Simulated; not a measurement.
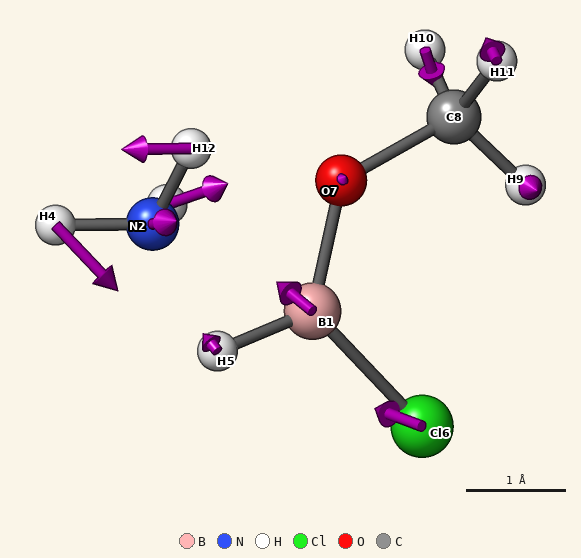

A relaxation of CH$_{7}$BClNO. The starting structure is drawn; purple arrows show the displacements, at their true length. The two geometries are superimposed by the best rigid fit.

A ball-and-stick model, seen at a tilt.

The run was meant to prepare an end point of a later path (reaction) calculation, from a guessed geometry; whether the relaxed structure still is that end point isn't judged here.

Theory: RHF/6-31G* in the program. (no spin polarisation; force threshold 0.03 eV/Å; at most 50 steps)

Question: What did the optimiser do to the structure, and how much energy did it gain?

Answer: The largest move after the best rigid fit is that of an H atom, 0.94 Å. Largest moves by element: H 0.94 Å, Cl 0.78 Å, B 0.60 Å, N 0.51 Å, O 0.09 Å, C 0.07 Å. Among the contacts that change: B–N 2.748 → 1.697 Å, B–Cl 1.783 → 1.899 Å, B–O 1.368 → 1.390 Å, H–N 1.026 → 1.006 Å. New bonds form, among them: B–N (2.75 → 1.70 Å). Among the angles between lasting bonds that change: H–B–Cl 118.3° → 110.9°, Cl–B–O 122.6° → 116.6°, H–B–O 118.7° → 114.8°. Among other motions, groups turn about C–O by about 55°. The energy falls by 10.3 kcal/mol in 18 accepted moves (19 points after the start). Largest force component: 1.2 eV/Å at the start, 0.027 eV/Å at the end. The line search rejected the trial step at point 16 of the run, counted from 0.

Limits of the set-up: the start holds two separate molecules, 2.2 Å apart at their closest, whose relative position is a soft coordinate and is computed without a dispersion correction; Hartree-Fock leaves out electron correlation.

The run behind this (12 atoms in its input) took 25 s of wall time on one thread of AMD EPYC 9R45 (Zen 5), with a peak memory of 0.19 GiB. Launch command: `dft run input.yaml --threads 1 --pin off --max-ram 2048MiB --backend cpu --events-out ev --progress --plain --runs-dir out`. The host was shared, and the program was a development build.
